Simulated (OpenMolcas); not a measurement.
## Run report: SiH (charge +1), single-point calculation (part 1 of 2)

The run: single-point calculation of SiH, charge +1. Method and program: MRCI/cc-pVDZ (OpenMolcas 26.06).

The geometry is that of the parent species in another charge or spin state. The geometry comes from this level: PBE0-D4/def2-TZVP.

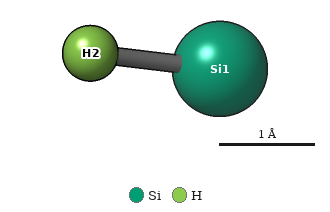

**Figure 1.** The structure (ball-and-stick view, seen at a tilt; atoms are numbered from 1 in the order of the input).

Summary:

| quantity | value |
| --- | --- |
| outcome | converged |
| total energy | −289.235622 hartree |
| basis functions | 23 |
| hardware | 1 thread of Arm Neoverse V1, 24 GiB of memory available, shared host |
| wall time | 1.7 s |
| peak memory | 0.37 GiB |

Input file:
```
* HSi MRCI

&GATEWAY
  BasLib
  $CurrDir
  Coord
  2
  angstrom
  Si       0.000000       0.000000      -0.007580
  H        0.000000       0.000000       1.524140
  Basis
  cc-pVDZ
  Group
  NoSym

&SEWARD

&RASSCF
  FileOrb
  $CurrDir/step2.RasOrb
  Spin
  1
  Nactel
  2 0 0
  Inactive
  6
  Ras2
  2
  OrbListing
  Nothing

&MOTRA
  LumOrb
  Frozen
  5

&GUGA
  Electrons
  4
  Spin
  1
  Inactive
  1
  Active
  2
  CIAll
  1

&MRCI
  SDCI
```

Run as:
```bash
export MOLCAS_MEM=1860
pymolcas step5.input > step5.log
```

The program's output:
```
--- Start Module: gateway ---

                                              &GATEWAY

                       available to each process: 1.9 GB of memory, 1 thread

 Basis Set     1 Label: SI.CC-PVDZ
 Basis set is read from library:.
 basistype.tbl is not found

 Basis Set     2 Label: H.CC-PVDZ
 Basis set is read from library:.
 basistype.tbl is not found

++    Symmetry information:
      ---------------------

                    Character Table for C1

                             E
                    a        1  x, y, xy, Rz, z, xz, Ry, yz, Rx, I
--

++    Basis set information:
      ----------------------

      Basis set label: SI.CC-PVDZ.........

      Electronic valence basis set:
      ------------------
      Associated Effective Charge  14.000000 au
      Associated Actual Charge     14.000000 au
      Nuclear Model: Point charge

      Shell  nPrim  nBasis  Cartesian Spherical Contaminant
         s      12       4        X
         p       8       3        X
         d       1       1                 X

      Basis set label: H.CC-PVDZ.........

      Electronic valence basis set:
      ------------------
      Associated Effective Charge   1.000000 au
      Associated Actual Charge      1.000000 au
      Nuclear Model: Point charge

      Shell  nPrim  nBasis  Cartesian Spherical Contaminant
         s       4       2        X
         p       1       1        X
--

++    Molecular structure info:
      -------------------------

                    ************************************************
                    **** Cartesian Coordinates / bohr, angstrom ****
                    ************************************************

     Center  Label                x              y              z                     x              y              z
        1      SI1              0.000000       0.000000      -0.014324              0.000000       0.000000      -0.007580
        2      H2               0.000000       0.000000       2.880207              0.000000       0.000000       1.524140
--

            Nuclear Potential Energy              4.83670707 au

--- Stop Module: gateway /rc=_RC_ALL_IS_WELL_ ---

--- Start Module: seward ---

                                              &SEWARD

                       available to each process: 1.9 GB of memory, 1 thread

               SEWARD will generate:
                  Multipole Moment integrals up to order  2
                  Kinetic Energy integrals
                  Nuclear Attraction integrals (point charge)
                  One-Electron Hamiltonian integrals
                  Velocity integrals
                  Orbital angular momentum around (  0.0000   0.0000   0.0863 )
                  Velocity quadrupole around (  0.0000   0.0000   0.0863 )
                  Two-Electron Repulsion integrals

                   Integrals are discarded if absolute value <: 1.00E-14
                   Integral cutoff threshold is set to       <: 1.00E-16

            Nuclear Potential Energy              4.83670707 au

      Basis set specifications :
      Symmetry species         a
      Basis functions           23

--- Stop Module: seward /rc=_RC_ALL_IS_WELL_ ---

--- Start Module: rasscf ---

                                              &RASSCF

                       available to each process: 1.9 GB of memory, 1 thread

      Header of the ONEINT file:
      --------------------------

      OrdInt status: non-squared

      Cartesian coordinates in angstrom:
      -----------------------------------------------------
      No.  Label        X            Y            Z
      -----------------------------------------------------
       1   SI1        0.00000000   0.00000000  -0.00758000
       2   H2         0.00000000   0.00000000   1.52414000
      -----------------------------------------------------
      Nuclear repulsion energy =    4.83670707

++    Wave function specifications:
      -----------------------------

      Number of closed shell electrons          12
      Number of electrons in active shells       2
      Max number of holes in RAS1 space          0
      Max nr of electrons in RAS3 space          0
      Number of inactive orbitals                6
      Number of active orbitals                  2
      Number of secondary orbitals              15
      Spin quantum number                      0.0
      State symmetry                             1
--

++    Orbital specifications:
      -----------------------

      Symmetry species                           1
                                                 a
      Frozen orbitals                            0
      Inactive orbitals                          6
      Active orbitals                            2
      RAS1 orbitals                              0
      RAS2 orbitals                              2
      RAS3 orbitals                              0
      Secondary orbitals                        15
      Deleted orbitals                           0
      Number of basis functions                 23
--

++    CI expansion specifications:
      ----------------------------

      Number of CSFs                             3
      Number of spin combinations                3
      Number of determinants                     4
      Number of root(s) required                 1
      Root chosen for geometry opt.              1
      CI root used                               1

      highest root included in the CI            1
      max. size of the explicit Hamiltonian      3
--

++    Optimization specifications:
      ----------------------------

      RASSCF algorithm: Conventional
      Maximum number of macro iterations       200
      Maximum number of SX iterations          100
      Threshold for RASSCF energy            1.000E-08
      Threshold for max MO rotation          1.000E-01
      Threshold for max BLB element          1.000E-04
      Level shift parameter                  5.000E-01
      Make Quasi-Newton update
--

      The MO-coefficients are taken from the file:
      step2.RasOrb
      Title: RASSCF average (pseudo-natural) orbitals

      Total molecular charge    1.00

      ************************************************************************************************************************
      *                                            Wave function control section                                             *
      ************************************************************************************************************************

                                         RASSCF iterations: Energy and convergence statistics
                                         ----------------------------------------------------

          iter iter root      energy       change     param      element    value   shift minimum  type update hh:mm:ss
 Nr of preliminary CI iterations:   1
        1   1    2    1  -289.17376727    0.00E+00  -1.05E-06    6  17 1  5.96E-07   0.08   0.00    SX    NO    0:00:00
        2   1    2    1  -289.17376727   -2.05E-12  -2.61E-07    6  17 1  1.98E-07   0.08   0.00    SX    NO    0:00:00
        3   1    2    1  -289.17376727    1.71E-13  -1.30E-07    6  17 1  6.83E-08   0.08   0.00    SX    NO    0:00:00
        4   1    1    1  -289.17376727   -6.25E-13   0.00E+00    6  17 1  2.56E-08   0.08   0.00    SX    NO    0:00:00
      Convergence after  4 iterations
        5   1    1    1  -289.17376727    4.55E-13   0.00E+00    6  17 1  2.56E-08   0.08   0.00    SX    NO    0:00:00

      ************************************************************************************************************************
                                                      Wave function printout:
                       occupation of active orbitals, and spin coupling of open shells (u,d: Spin up or down)
      ************************************************************************************************************************

      Note: transformation to natural orbitals
      has been made, which may change the order of the CSFs.

      printout of CI-coefficients larger than  0.05 for root  1
      energy=    -289.173767
      conf/sym  11     Coeff  Weight
             1  20   0.98210 0.96451
             3  02  -0.18838 0.03549

      Natural orbitals and occupation numbers for root  1
      sym 1:   1.929026   0.070974

      ************************************************************************************************************************
      *                                                    Final results                                                     *
      ************************************************************************************************************************

++    Final optimization conditions:
      ------------------------------

      Average CI energy                            -289.17376727
      RASSCF energy for state  1                   -289.17376727
      Super-CI energy                                 0.00000000
      RASSCF energy change                            0.00000000
      Max change in MO coefficients               0.000E+00
      Max non-diagonal density matrix element     0.000E+00
      Maximum BLB matrix element                  2.564E-08
      (orbital pair   6,  17 in symmetry   1)
      Norm of electronic gradient            4.939E-08
--

      Final state energy(ies):
      ------------------------

::    RASSCF root number  1 Total energy:   -289.17376727
      Von Neumann Entropy (Root   1) =  0.22120

      Mulliken population analysis for root number:  1
      -----------------------------------------------

++    Molecular charges:
      ------------------

      Mulliken charges per centre
      ---------------------------

                SI1     H2
      Total   13.0158  0.9842

      N-E      0.9842  0.0158

      Total electronic charge=   14.000000

      Total            charge=    1.000000
--

      Expectation values of various properties for root number:  1
      -----------------------------------------------------------

++    Molecular properties:
      ---------------------

      Charge (e):
                      =    1.0000
      Dipole Moment (debye):
      Origin of the operator (angstrom)=    0.0000    0.0000    0.0457
                   X= -8.5467E-14               Y= -5.0972E-15               Z=  4.3706E-01           Total=  4.3706E-01
      Center of Charge (angstrom)
                     X=   -0.00000000               Y=   -0.00000000               Z=    0.13667170
      Quadrupole Moment (debye*angstrom):
      Origin of the operator (angstrom)=    0.0000    0.0000    0.0457
                  XX= -8.8223E+00              XY=  3.6476E-03              XZ=  3.5312E-14              YY= -8.3878E+00
                  YZ= -2.7187E-15              ZZ= -1.1982E+01
      In traceless form (debye*angstrom)
                  XX=  1.3627E+00              XY=  5.4714E-03              XZ=  5.2968E-14              YY=  2.0145E+00
                  YZ= -4.0780E-15              ZZ= -3.3773E+00
--

      Average orbitals are written to the RASORB file
      Natural orbitals for root   1 are written to the RASORB.1 file
      Spin density orbitals for root   1 are written to the SPDORB.1 file

--- Stop Module: rasscf /rc=_RC_ALL_IS_WELL_ ---

--- Start Module: motra ---

                                               &MOTRA

                       available to each process: 1.9 GB of memory, 1 thread

      *** WARNING: Default frozen orbitals is overwritten by user input.
      *** Default values:   2

      Header of the integral files:

      Header of MO coefficients source file:
      * RASSCF average (pseudo-natural) orbitals

      Cartesian coordinates in angstrom:
      -----------------------------------------------------
      No.  Label        X            Y            Z
      -----------------------------------------------------
       1   SI1        0.00000000   0.00000000  -0.00758000
       2   H2         0.00000000   0.00000000   1.52414000
      -----------------------------------------------------
      Nuclear repulsion energy =    4.83670707

      Orbital specifications:
      -----------------------

      Symmetry species:              1
      Number of basis functions:    23
      Frozen orbitals:               5
      Deleted orbitals:              0
      Number of orbitals used:      18

       SYMMETRY  BASIS FUNCTIONS       ORBITALS      INTEGRALS   CPU(SEC)  I/O(SEC)
        1 1 1 1   23  23  23  23    18  18  18  18       14706       0.00      0.00

       TOTAL CPU TIME(SEC)    0.00TOTAL I/O TIME(SEC)    0.00

--- Stop Module: motra /rc=_RC_ALL_IS_WELL_ ---

--- Start Module: guga ---

                                               &GUGA

                       available to each process: 1.9 GB of memory, 1 thread

      ************************************************************************************************************************
      *                                                        Title:                                                        *
      *                                                 (No title was given)                                                 *
      ************************************************************************************************************************

      ALL SINGLE AND DOUBLE REPLACEMENTS

      NUMBER OF ELECTRONS IN CI         4
      TOTAL SPIN QUANTUM NUMBER      0.00

              ORBITALS PER SYMMETRY
                  1
      INACTIVE    1
      ACTIVE      2
      VALENCE     0
      CORE        0
      ONEOCC      0
  Number of vertices                   24                   15

      INTERNAL CONFIGURATIONS (FORMAL)

      NUMBER OF VALENCE STATES               6
      NUMBER OF DOUBLET COUPLED SINGLES      8
      NUMBER OF TRIPLET COUPLED DOUBLES      2
      NUMBER OF SINGLET COUPLED DOUBLES      6

      OCCUPATION OF REFERENCE STATES

      REF.STATE  ORB: 1   2
          1           0   2
          2           1   1
          3           2   0
      WAVE-FUNCTION SYMMETRY LABEL:  1

      INTERNAL CONFIGURATIONS (REAL)

      NUMBER OF VALENCE STATES               6
      NUMBER OF DOUBLET COUPLED SINGLES      8
      NUMBER OF TRIPLET COUPLED DOUBLES      2
      NUMBER OF SINGLET COUPLED DOUBLES      6

      COEFFICIENTS FOR DIAG       82
      TIME FOR DIAG                0

      COEFFICIENTS FOR ABCI       31
      MAXIMUM NUMBER OF ELEMENTS     9
      TIME FOR ABCI                0

      COEFFICIENTS FOR IJKL      151
      TIME FOR IJKL                0

      COEFFICIENTS FOR AIBJ      189
      DIFFERENT TYPES        8       21       14       48        5        9       72
      TIME FOR AIBJ                0

      COEFFICIENTS FOR AIJK      252
      TIME FOR AIJK                0

      COEFFICIENTS FOR IJ         47

      COEFFICIENTS FOR AI         48
      TIME FOR ONEEL               0
--- Stop Module: guga /rc=_RC_ALL_IS_WELL_ ---

--- Start Module: mrci ---

                                               &MRCI

                       available to each process: 1.9 GB of memory, 1 thread
```
